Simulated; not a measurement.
## Single-point calculation of Ge₃Se₈

Ge₃Se₈ (slab, 11 atoms in the cell), computed with DFT PBE+D3(BJ), scalar-relativistic, plane waves, PAW, no spin polarisation.

It belongs to a series of runs on one base structure; here: Ge vacancy. Figures and captions count atoms from 1; the log counts them from 0 in places.

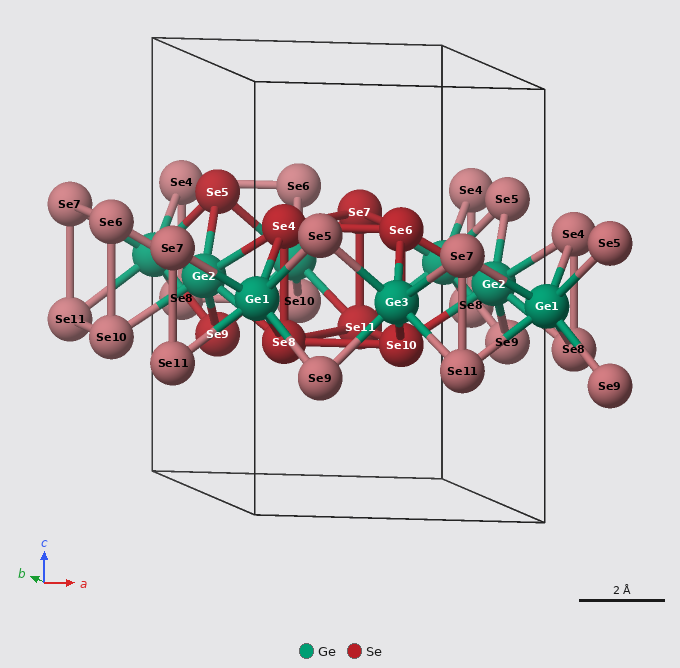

**Figure 1.** The structure (ball-and-stick view of the cell of the calculation, with the vacuum cut short, seen slightly off an axis; neighbours outside the cell are drawn fainter; atoms are numbered from 1 in the order of the input). An atom can appear more than once, as a periodic image.

### The input
```yaml
crystal:
  lattice:
    - [6.9873086332, 0.0, 0.0]
    - [-3.4936543166, 6.0511867805, 0.0]
    - [0.0, 0.0, 20.3617157979]
  atoms:
    - { symbol: Ge, position: [0.0059325415, -0.0059325415, 0.5000022887] }
    - { symbol: Ge, position: [0.0059325415, 0.511865083, 0.5000022887] }
    - { symbol: Ge, position: [0.488134917, -0.0059325415, 0.5000022887] }
    - { symbol: Se, position: [0.2306807583, 0.3653403791, 0.5680685194] }
    - { symbol: Se, position: [0.1666666667, 0.8333333333, 0.5843099404] }
    - { symbol: Se, position: [0.6346596209, 0.3653403791, 0.5680685194] }
    - { symbol: Se, position: [0.6346596209, 0.7693192417, 0.5680685194] }
    - { symbol: Se, position: [0.2306430059, 0.3653215029, 0.4319285725] }
    - { symbol: Se, position: [0.1666666667, 0.8333333333, 0.4156919199] }
    - { symbol: Se, position: [0.6346784971, 0.3653215029, 0.4319285725] }
    - { symbol: Se, position: [0.6346784971, 0.7693569941, 0.4319285725] }
basis:
  ecutwfc: 420.0
  fft_grid_basis: typed
kpoints:
  mp_grid: { grid: [12, 12, 1] }
hamiltonian:
  xc: pbe
  dispersion: d3bj
  pseudopotentials: { kind: paw }
scf:
  occupations: { method: gaussian, width: 0.05 }
output:
  forces: true
  eigenvalues: true
  band_densities:
    - { e_range: [-2.0, -1.0] }
    - { e_range: [-1.0, -0.5] }
    - { e_range: [-0.5, -0.25] }
    - { e_range: [-0.25, 0.0] }
    - { e_range: [0.0, 0.25] }
    - { e_range: [0.25, 0.5] }
    - { e_range: [0.5, 1.0] }
    - { e_range: [1.0, 1.5] }
  band_residual_tolerance: 1.0e-05
  write_potential: true
  elf: true
  write_density: true
  volumetric_format: npy
efield:
  axis: 3
  dipole_correction: true
  ramp_width: 0.04
checkpoint:
  read: start.run
  write: ck
  compress: false
  write_wavefunctions: false
  write_every: 100000
```

Machine: 4 threads of Intel Xeon (Sapphire Rapids), 32 GiB of memory available, shared host.

Command:
```bash
dft run input.yaml --threads 4 --pin off --max-ram 8847MiB --backend cpu --events-out ev --progress --plain --runs-dir out
```

### The program's output
```
Warning: checkpoint.read: spin treatment differs: saved collinear, current unpolarized; the saved charge density seeds this run and the saved magnetisation is not carried: this deck is unpolarised; the saved density holds an absolute magnetisation of 6.5e-5 μB; saved orbitals and DFT+U occupations are not carried; the saved PAW projector densities are carried summed over spin
Engine: dft, x86_64-unknown-linux-gnu
Pseudopotentials: kind: paw
Pseudopotential: Ge, paw, valence charge 14, recommended cutoff 420 eV (normal), Ge.paw
Pseudopotential: Se, paw, valence charge 16, recommended cutoff 420 eV (normal), Se.paw
Functional definition: PBE
  parameter kappa = 0.804
  parameter beta = 0.06672455060314922
  exchange = pbe_x(kappa = kappa, mu = beta*pi^2/3)
  correlation = pbe_c(beta = beta)
Crystal: 11 atoms, lattice volume = 860.924 Å³
Basis set: ecut = 420 eV, 16815 PW (Γ), exchange–correlation on 96×96×288 points (8 copies of the dense FFT grid, shifted against one another)
Bands: 102, of which v1, the nominal top of the filled ones, is band 85 counted from 1 (84 counted from 0)
Symmetry: 6 space group operations
Space group: P3m1 (ITA 156), of the structure as read, at distance tolerance 9.5e-5 Å
k-points: 19 of 144 (time reversal used)
Non-local potential: Ge, projectors of the file, l = 0: 2, l = 1: 2, l = 2: 3, l = 3: 1
Non-local potential: Se, projectors of the file, l = 0: 2, l = 1: 2, l = 2: 3, l = 3: 1
PAW form: soft (Blöchl's): semilocal exchange-correlation on the pseudo side does not see the compensation charge
PAW one-centre angular grid: Ge, 590 points (default); XC on 64 Gauss nodes
PAW one-centre angular grid: Se, 590 points (default); XC on 64 Gauss nodes
Initial density: read from a saved state, or passed on in memory by an earlier SCF of this step, an earlier step, the calling program or the single point that the run made first
Initial wavefunctions: pseudopotential atomic-orbital guess
Functional: x = pbe(κ = 0.804, μ = 0.2195149727645171), c = pbe(β = 0.06672455060314922)
iter 1 solved again at ethr=1.28e-6 eV; its pass at ethr=3.10e-3 eV (dr2=2.17e-3 eV) is discarded
SCF iter   1: F=—  HF=-56636.545880 eV  |F-HF|=—  |Δ(HF+E_count)|=         —  Δρ=3.68e-4  dr2=2.38e-3  ethr=1.28e-6  p=0.000 e·Å  D=7.93e-6 V/Å  ΔV_dip=-0.00 eV  dr2_dipole=9.88e-10  V_vac-E_F(+/−)=4.86/4.86 eV  ⟨swp⟩=4.7  Hψ=12237  notcnv=0
efield: sawtooth ramp at fractional position 0.9800 (handed on by an earlier solve), width 0.0400; the density the first Hamiltonian is built on has a dipole p = 0.000 e·Å; the dipole correction subtracts the counter field D = 7.93e-6 V/Å, which shifts the + side's vacuum level by -0.00 eV against the − side's; the planar-averaged density in the ramp window peaks in size at 1.3e-6 e/Å³
preconditioner: auto → LDOS  [metal: Δε(μ)=0.010 eV  Ē_g=9.354 eV  σ=0.050 eV  W_gap=0.11  n_scr=126 (ndim 8)  ℏωp=9.8 eV  f_vac=0.685  D(μ)=6.24/eV (n_scr^D=24)  β→1.0]
SCF iter   2: F=—  HF=-56636.545203 eV  |F-HF|=—  |Δ(HF+E_count)|=   6.78e-4  Δρ=1.50e-4  dr2=2.87e-4  ethr=1.28e-6  p=0.000 e·Å  D=7.29e-6 V/Å  ΔV_dip=-0.00 eV  dr2_dipole=1.19e-11  V_vac-E_F(+/−)=4.84/4.84 eV  ⟨swp⟩=2.4  Hψ=2946  notcnv=0  defer=8
SCF iter   3: F=—  HF=-56636.545210 eV  |F-HF|=—  |Δ(HF+E_count)|=   7.37e-6  Δρ=6.12e-5  dr2=7.22e-5  ethr=1.69e-7  p=0.000 e·Å  D=7.22e-6 V/Å  ΔV_dip=-0.00 eV  dr2_dipole=3.64e-11  V_vac-E_F(+/−)=4.84/4.84 eV  ⟨swp⟩=3.0  Hψ=4037  notcnv=0  defer=11
SCF iter   4: F=—  HF=-56636.545336 eV  |F-HF|=—  |Δ(HF+E_count)|=   1.26e-4  Δρ=1.76e-5  dr2=4.96e-6  ethr=4.25e-8  p=0.000 e·Å  D=7.18e-6 V/Å  ΔV_dip=-0.00 eV  dr2_dipole=5.54e-12  V_vac-E_F(+/−)=4.84/4.84 eV  ⟨swp⟩=2.0  Hψ=2399  notcnv=0  defer=11
SCF iter   5: F=—  HF=-56636.545336 eV  |F-HF|=—  |Δ(HF+E_count)|=   6.87e-8  Δρ=3.92e-6  dr2=4.05e-7  ethr=2.92e-9  p=0.000 e·Å  D=7.15e-6 V/Å  ΔV_dip=-0.00 eV  dr2_dipole=6.35e-13  V_vac-E_F(+/−)=4.84/4.84 eV  ⟨swp⟩=2.1  Hψ=2443  notcnv=0  defer=11
SCF iter   6: F=-56636.545336 eV  HF=-56636.545336 eV  |F-HF|=5.21e-8  |Δ(HF+E_count)|=   1.53e-7  Δρ=1.39e-6  dr2=3.34e-8  ethr=5.88e-11  p=0.000 e·Å  D=7.13e-6 V/Å  ΔV_dip=-0.00 eV  dr2_dipole=5.26e-14  V_vac-E_F(+/−)=4.84/4.84 eV  ⟨swp⟩=23.3  Hψ=16115  notcnv=0
SCF 1 converged in 6 iterations: F = -56636.545336 eV  dr2 = 3.34e-8
  greatest PAW one-centre occupation: 1.000 electrons in one spin orbital (limit 2), on the Se atom at site 6 (counted from 0), in its partial waves of l = 2
SCF converged after 6 iterations
Free energy (F): -56636.545336 eV
Harris-Foulkes:  -56636.545336 eV  (|F-HF|=5.21e-8)
Internal energy: -56636.537264 eV  (E = F + TS)
E sigma→0 (E₀):  -56636.541300 eV
Entropy (-TS):   -0.008072 eV (-0.734 meV/atom)
Fermi energy:    -0.775367 eV
Dipole field:    D = 0.000007 V/Å  (p = 0.000033 e·Å, saw-weighted, corrected)
Work function:   Φ+ = 4.8379 eV   Φ− = 4.8380 eV
Levels:          The Fermi level and band energies are counted from a zero that moves with the ramp; work functions are not
--- Per-component energies (eV) ---
  E_band       = -5093.820795
  E_kinetic    = 1275.500772
  E_local      = -149692.212623  (includes V_loc(G=0)·N_el)
  E_nonlocal   = -3508.518743
  E_hartree    = 73494.187781
  E_xc         = -1056.349419
  E_vxc        = -973.475943  (∫ρ·V_xc dr)
  E_paw        = -21347.714174  (= ΣΔE_a)
  E_vpaw       = 816.514963  (= ΣTr[D̂ρ^β])
  E_aug_tail   = -0.003841  (compensation charges beyond the density's cutoff)
  E_efield     = 0.000000  (sawtooth field / dipole correction)
  E_vefield    = 0.000000  (∫n·V_field dr)
  E_ewald      = 44201.295327
  E_disp       = -2.722343  (pairwise vdW)
  E_smearing   = -0.008072  (= −TS)
  E_closure    = 0.000000  (closes the sum)
  Σ components = -56636.545336   (vs F -56636.545336, Δ=0.00e0)
--- Forces (eV/Å), atoms counted from 1 ---
  atom   1  Ge    -0.02020363     0.01166457    -0.00060449
  atom   2  Ge     0.00000000    -0.02332914    -0.00060449
  atom   3  Ge     0.02020363     0.01166457    -0.00060449
  atom   4  Se     0.04346224     0.02509294    -0.04850768
  atom   5  Se     0.00000000    -0.00000000    -0.06049338
  atom   6  Se    -0.04346224     0.02509294    -0.04850768
  atom   7  Se     0.00000000    -0.05018587    -0.04850768
  atom   8  Se     0.04368444     0.02522122     0.04877521
  atom   9  Se    -0.00000000     0.00000000     0.06150444
  atom  10  Se    -0.04368444     0.02522122     0.04877521
  atom  11  Se    -0.00000000    -0.05044244     0.04877521
  max |Σ_I F_I| component: 1.57e-7 eV/Å
--- Band table (eV; the first three rows and the last of 19) ---
  k-point 0: bands = ["-49.1004", "-49.0940", "-49.0940", "-49.0905", "-49.0882", "-49.0858", "-49.0858", "-49.0843", "-49.0841", "-49.0841", "-49.0770", "-49.0770", "-49.0511", "-49.0511", "-49.0487", "-49.0469", "-49.0469", "-49.0445", "-49.0175", "-49.0175", "-49.0164", "-49.0164", "-49.0125", "-49.0099", "-49.0075", "-49.0075", "-49.0066", "-49.0058", "-49.0056", "-49.0056", "-48.2941", "-48.2941", "-48.2940", "-48.2940", "-48.2714", "-48.2714", "-48.2710", "-48.2710", "-48.2632", "-48.2618", "-25.6812", "-25.6727", "-25.6727", "-25.6649", "-25.6649", "-25.6460", "-25.6438", "-25.6438", "-25.6367", "-25.6251", "-25.6091", "-25.6079", "-25.6079", "-25.5940", "-25.5940", "-16.2549", "-14.5325", "-14.3660", "-14.3660", "-14.0691", "-13.0551", "-12.6916", "-12.6916", "-9.7017", "-9.7017", "-9.2584", "-6.2921", "-5.7352", "-5.7352", "-5.5453", "-5.2228", "-4.9747", "-4.9747", "-3.6295", "-3.1215", "-3.1215", "-2.7113", "-2.2639", "-2.2639", "-1.6371", "-1.6371", "-1.5016", "-1.4022", "-1.3102", "-1.3102", "-1.0234", "-0.4721", "-0.4721", "0.2707", "0.2707", "1.1990", "2.0290", "2.0290", "2.5681", "2.5681", "3.0530", "3.1128", "3.1128", "3.3765", "3.9701", "4.1818", "4.4757"]
  k-point 1: bands = ["-49.1004", "-49.0940", "-49.0940", "-49.0905", "-49.0882", "-49.0858", "-49.0858", "-49.0843", "-49.0841", "-49.0841", "-49.0770", "-49.0770", "-49.0511", "-49.0511", "-49.0487", "-49.0469", "-49.0469", "-49.0445", "-49.0175", "-49.0175", "-49.0164", "-49.0164", "-49.0125", "-49.0099", "-49.0075", "-49.0075", "-49.0066", "-49.0058", "-49.0056", "-49.0056", "-48.2941", "-48.2941", "-48.2940", "-48.2940", "-48.2714", "-48.2714", "-48.2710", "-48.2710", "-48.2632", "-48.2618", "-25.6810", "-25.6726", "-25.6723", "-25.6651", "-25.6649", "-25.6464", "-25.6437", "-25.6436", "-25.6368", "-25.6249", "-25.6089", "-25.6081", "-25.6080", "-25.5942", "-25.5940", "-16.2370", "-14.5201", "-14.4126", "-14.3699", "-14.0689", "-13.0776", "-12.6933", "-12.6929", "-9.6683", "-9.6507", "-9.2182", "-6.2666", "-5.7040", "-5.6971", "-5.4877", "-5.2715", "-4.9979", "-4.9884", "-3.8730", "-3.2727", "-3.0972", "-2.7026", "-2.2071", "-2.0146", "-1.8611", "-1.7388", "-1.7326", "-1.4160", "-1.3299", "-1.0591", "-0.9231", "-0.5090", "-0.4654", "0.1407", "0.2677", "1.2617", "2.0391", "2.0441", "2.6201", "2.7117", "3.0756", "3.1911", "3.2091", "3.4403", "4.0065", "4.2409", "4.5120"]
  k-point 2: bands = ["-49.1004", "-49.0940", "-49.0940", "-49.0905", "-49.0882", "-49.0858", "-49.0858", "-49.0842", "-49.0841", "-49.0841", "-49.0770", "-49.0770", "-49.0511", "-49.0510", "-49.0487", "-49.0469", "-49.0469", "-49.0445", "-49.0175", "-49.0175", "-49.0164", "-49.0163", "-49.0125", "-49.0099", "-49.0075", "-49.0075", "-49.0066", "-49.0058", "-49.0056", "-49.0056", "-48.2941", "-48.2941", "-48.2940", "-48.2940", "-48.2714", "-48.2714", "-48.2710", "-48.2710", "-48.2632", "-48.2618", "-25.6804", "-25.6726", "-25.6712", "-25.6656", "-25.6648", "-25.6475", "-25.6437", "-25.6433", "-25.6371", "-25.6245", "-25.6086", "-25.6084", "-25.6080", "-25.5949", "-25.5941", "-16.1848", "-14.5376", "-14.4846", "-14.3805", "-14.0715", "-13.1404", "-12.6979", "-12.6964", "-9.5729", "-9.5211", "-9.0928", "-6.1930", "-5.6187", "-5.5856", "-5.4089", "-5.3155", "-5.0942", "-5.0243", "-4.2832", "-3.5824", "-3.0507", "-2.6812", "-2.5445", "-2.0400", "-1.9852", "-1.8252", "-1.6433", "-1.4630", "-1.2751", "-1.0882", "-0.6417", "-0.4920", "-0.4638", "-0.1370", "0.2472", "1.4348", "2.0446", "2.0845", "2.7772", "3.0467", "3.0876", "3.4581", "3.4894", "3.5971", "4.1160", "4.3973", "4.6172"]
  k-point 18: bands = ["-49.1003", "-49.0940", "-49.0940", "-49.0905", "-49.0882", "-49.0858", "-49.0858", "-49.0842", "-49.0841", "-49.0841", "-49.0770", "-49.0770", "-49.0511", "-49.0510", "-49.0488", "-49.0469", "-49.0469", "-49.0445", "-49.0175", "-49.0175", "-49.0164", "-49.0163", "-49.0124", "-49.0099", "-49.0075", "-49.0075", "-49.0066", "-49.0058", "-49.0056", "-49.0056", "-48.2941", "-48.2941", "-48.2940", "-48.2940", "-48.2714", "-48.2714", "-48.2710", "-48.2710", "-48.2632", "-48.2618", "-25.6762", "-25.6725", "-25.6698", "-25.6643", "-25.6611", "-25.6571", "-25.6434", "-25.6407", "-25.6396", "-25.6216", "-25.6117", "-25.6083", "-25.6046", "-25.5989", "-25.5948", "-15.7876", "-14.9598", "-14.8859", "-14.2574", "-13.8893", "-13.4416", "-12.9361", "-12.5442", "-9.3436", "-8.4844", "-8.3534", "-6.4437", "-6.2253", "-5.2793", "-5.2782", "-5.1631", "-4.6213", "-4.4661", "-4.1784", "-4.0189", "-3.8751", "-3.7967", "-3.6008", "-3.4009", "-3.1414", "-2.4960", "-1.7252", "-1.2436", "-1.1494", "-0.9726", "-0.5112", "-0.2301", "-0.0912", "0.0906", "0.8245", "1.3445", "2.6382", "2.8986", "3.0069", "3.5560", "4.0709", "4.4839", "4.4953", "4.5073", "4.5922", "4.6281", "4.8999"]
--- Band densities, each state counted as filled ---
  window                                       electrons  max residual (eV)  cut levels
  e_range: [-2, -1]                             5.152778             2.2e-9           0
  e_range: [-1, -0.5]                           3.944444             3.5e-9           0
  e_range: [-0.5, -0.25]                        2.763889             3.5e-9           0
  e_range: [-0.25, 0]                           1.416667             3.0e-9           0
  e_range: [0, 0.25]                            2.083333             2.6e-6           0
  e_range: [0.25, 0.5]                          2.638889             2.7e-6           0
  e_range: [0.5, 1]                             3.916667             3.4e-6           0
  e_range: [1, 1.5]                             1.236111             2.7e-6           0
```

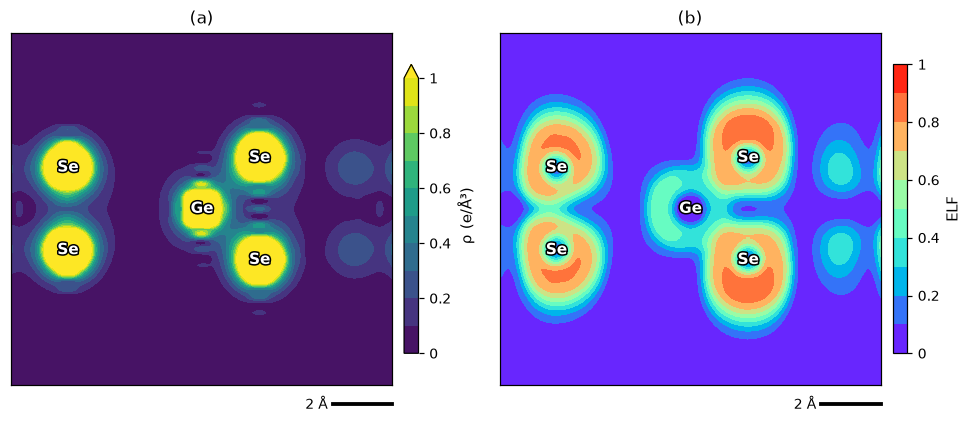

**Figure 2.** (a) valence pseudo-density; (b) electron localisation function on the (110) plane of the calculation cell, a cut from vacuum to vacuum. Ge–Se (2.59 Å): ρ is about 0.43 e/Å³ halfway; the ELF is about 0.65 at the midpoint. Se–Se (2.77 Å): ρ at the midpoint is about 0.27 e/Å³; the ELF peaks at about 0.70 between the atoms. The density dies away to nearly zero in the vacuum. The fields are those of the smooth PAW valence density.

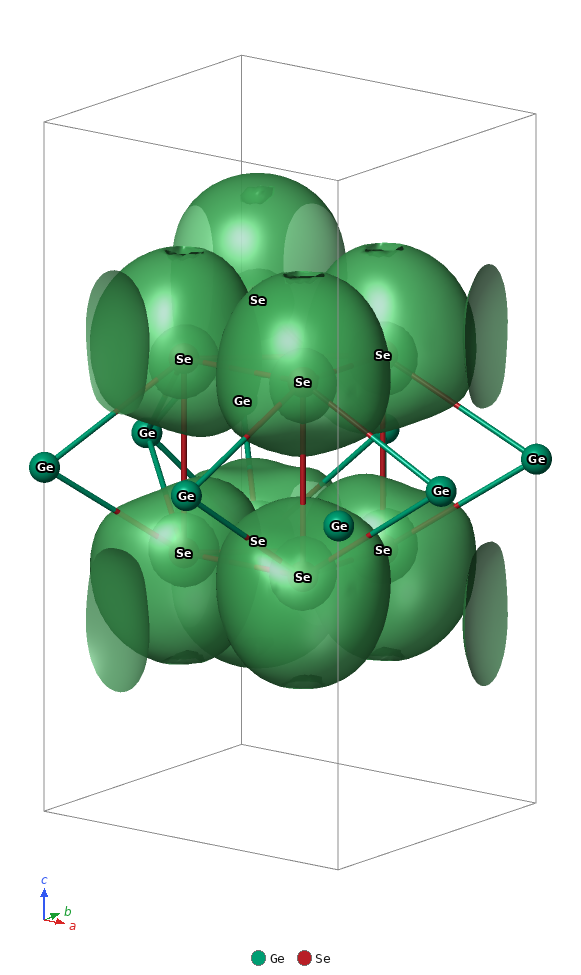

**Figure 3.** Isosurface of the electron localisation function at 0.6 (green), seen slightly off an axis. Core shells and regions of very low density are left out. Sticks mark near contacts. Profiles from the grid: Ge–Se (2.59 Å): the ELF is about 0.65 at the midpoint. Se–Se (2.77 Å): the ELF peaks at about 0.70 between the atoms.

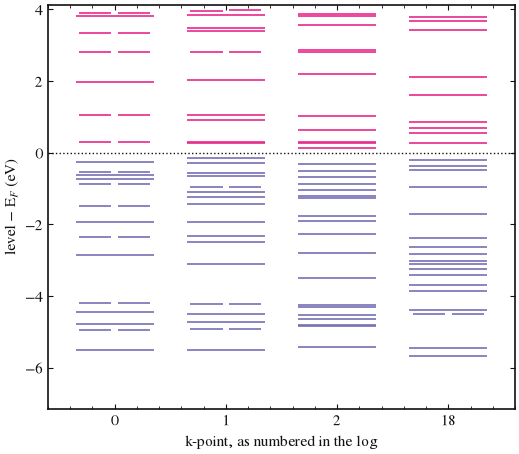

**Figure 4.** Kohn–Sham levels near the Fermi level (dotted) at the few k-points that the log prints; levels within 0.02 eV of each other stand side by side. The system is metallic on the full mesh.

### Summary

```csv
quantity,value
outcome,converged
electrons treated,170
free energy,−56636.5453 eV
"work function, top face",4.84 eV
"work function, bottom face",4.84 eV
Fermi energy,−0.775 eV
gap on the k-point mesh,none (metallic)
work function (upper face),4.84 eV
largest force (length of the vector),0.070 eV/Å
wall time,36 s (CPU time 2.3 min)
peak memory,2.7 GiB
```
